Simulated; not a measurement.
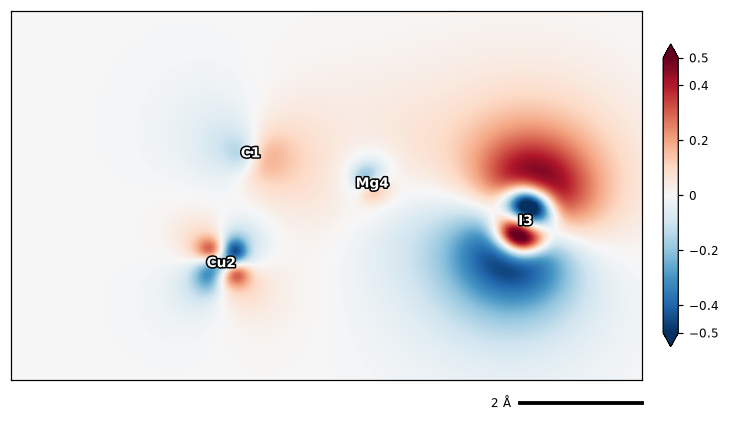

Figure. CH₂CuIMg. The HOMO−1 on the plane of atoms Cu2, C1 and Mg4 (values in Å⁻³ᐟ²; the overall sign is arbitrary).

Geometry: r2SCAN-D4/def2-SVP; core potentials replace the inner electrons of I.

Method: isolated molecule in a Gaussian basis; Kohn-Sham density functional theory, functional PBE0.

The calculation's input:

```
basis:
  gaussian:
    orbitals: def2-TZVPD
crystal:
  periodic: [false, false, false]
  atoms:
    - symbol: C
      position_ang: [-0.402648, 1.269888, 0.602748]
    - symbol: Cu
      position_ang: [-1.721093, 2.131682, 1.595981]
    - symbol: I
      position_ang: [-3.103556, -2.471184, 0.098538]
    - symbol: Mg
      position_ang: [-1.603615, -0.389804, 0.380295]
    - symbol: H
      position_ang: [0.476102, 1.244203, 1.275431]
    - symbol: H
      position_ang: [-0.213988, 1.948207, -0.251450]
hamiltonian:
  xc: {name: PBE0}
output: {forces: true, orbitals: {seedname: orbitals}}
```

Run with:

```sh
dft run input.yaml --threads 1 --pin off --max-ram 2610MiB --events-out events.jsonl --progress --plain --runs-dir runs
```

Describe this orbital and give its energy.

Answer. It lies mainly on I3 (about 90 %) and Mg4 (about 5 %); largely a lone pair of I3. Its energy is −7.24 eV.

The run behind this (6 atoms in its input) took 38 s of wall time on one thread of Intel Xeon at 2.5 GHz (Skylake/Cascade Lake). The host was shared, so the time is rough. The program was a development build.
